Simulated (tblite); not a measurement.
# Frequency calculation, with input and output: C$_{9}$H$_{9}$N$_{3}$Si

The run: frequency calculation of C$_{9}$H$_{9}$N$_{3}$Si, SMILES [SiH3]c1cccc(-c2ncncn2)c1. Method and program: GFN2-xTB harmonic vibrations, gas phase (tblite 0.8.0).

It belongs to a series of runs on one base structure; here: H replaced by SiH3.

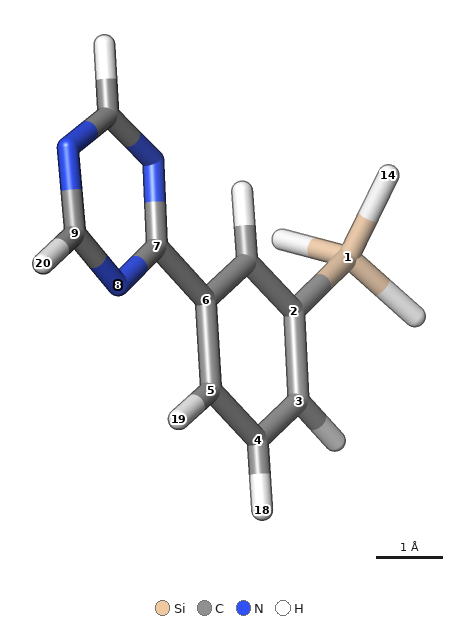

Figure 1. The input geometry (stick view, seen at a tilt; atoms are numbered from 1 in the order of the input). Bond lengths as drawn: C–C 1.38 to 1.46 Å, C–H 1.08 Å, C–N 1.31 to 1.34 Å, C–Si 1.89 Å and H–Si 1.46 to 1.47 Å.

## The input
```
{"job": {"kind": "ir", "xc": "GFN2-xTB", "basis": "xTB"}, "charge": 0, "multiplicity": 1}
Si     3.619659     0.878536    -0.146403
C      2.061956    -0.190959    -0.109024
C      2.124406    -1.580075    -0.194766
C      0.976370    -2.356685    -0.183853
C     -0.264616    -1.758644    -0.087662
C     -0.353443    -0.368682    -0.000243
C     -1.655803     0.278103     0.103407
N     -2.750316    -0.489485     0.114977
C     -3.894319     0.152264     0.211213
N     -4.040061     1.465653     0.294728
C     -2.899946     2.138701     0.275341
N     -1.698602     1.611969     0.183090
C      0.809372     0.399400    -0.012564
H      3.474636     1.958111     0.830593
H      3.782902     1.435725    -1.491672
H      4.771890     0.038519     0.186603
H      3.089615    -2.061735    -0.269201
H      1.052976    -3.432541    -0.250313
H     -1.171557    -2.342708    -0.076913
H     -4.797088    -0.447161     0.222894
H     -2.962750     3.218600     0.341122
H      0.714309     1.472480     0.057796
```

The first line tells a small driver script what to run in tblite; the rest is the geometry in Å.

Run on 1 CPU thread, shared host.

Launched with:
```bash
OMP_NUM_THREADS=1 python <driver script> task.json out
```

## Output
```
mode    cm-1     km/mol
  1      18.0      0.12
  2      35.2      0.01
  3      74.4      0.11
  4      96.4      0.06
  5     141.2      0.28
  6     183.0      0.01
  7     207.7      0.70
  8     281.0      0.00
  9     313.8      1.29
 10     364.9      0.21
 11     377.9     11.30
 12     398.1      3.75
 13     439.3      0.48
 14     520.1     21.35
 15     550.2     57.63
 16     584.0     61.88
 17     613.5     14.19
 18     663.2     10.33
 19     664.1     17.24
 20     682.0     13.47
 21     763.9     44.20
 22     775.8    167.46
 23     781.7    155.36
 24     785.4    459.93
 25     804.7      9.79
 26     832.1    112.62
 27     875.4      1.65
 28     893.5      0.05
 29     914.5      0.57
 30     932.7      0.01
 31     939.7      0.01
 32     983.4      3.37
 33    1050.0     22.78
 34    1103.5      0.76
 35    1119.5      5.05
 36    1147.8     19.92
 37    1161.2      6.44
 38    1170.8      0.36
 39    1191.0     10.92
 40    1234.7      1.41
 41    1259.6      7.62
 42    1304.4     11.70
 43    1320.8      2.86
 44    1353.9      5.51
 45    1382.3    125.91
 46    1420.3     55.88
 47    1459.6     93.24
 48    1516.2    159.15
 49    1560.0    472.92
 50    1573.4     96.51
 51    1584.9     38.49
 52    2251.2    341.32
 53    2259.1    261.91
 54    2268.2    249.37
 55    3042.3     39.19
 56    3043.3     21.98
 57    3065.0     19.84
 58    3079.0     51.27
 59    3092.9      8.54
 60    3106.4     12.20
```

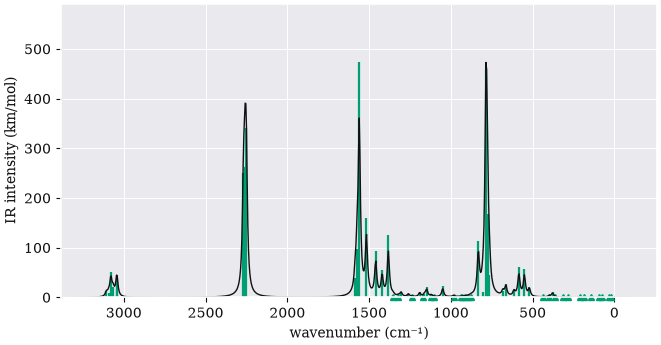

Figure 2. Harmonic infrared spectrum, unscaled: sticks (degenerate modes added up, dark ones marked on the axis) with a Lorentzian envelope of 16 cm⁻¹ full width, scaled to the tallest stick. 60 modes from 18 to 3106 cm⁻¹, none imaginary. The strongest line is at 1560 cm⁻¹ (473 km/mol).

## Results in brief

```tsv
quantity	value
outcome	converged
total energy	−934.4986 eV
zero-point energy	96.6560 kcal/mol
wall time	1.1 s
peak memory	0.23 GiB
```

Hardware: one thread of Arm Neoverse V2. The machine was shared with other jobs.
